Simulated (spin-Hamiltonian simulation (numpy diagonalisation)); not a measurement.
# Energy levels of Cr³⁺ in a magnetic field

Levels of a spin Hamiltonian for Cr³⁺ with the field along x. Spin S = 3/2; g = 1.9940; no zero-field splitting.

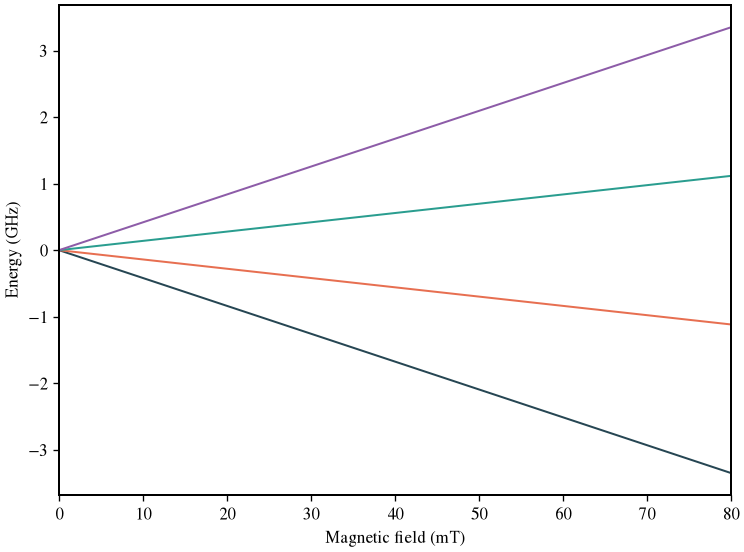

The diagram has 4 levels: 2S + 1 = 4 for the electron spin; the nucleus is left out. At zero field they coincide.

Values given without a source come from calculations.
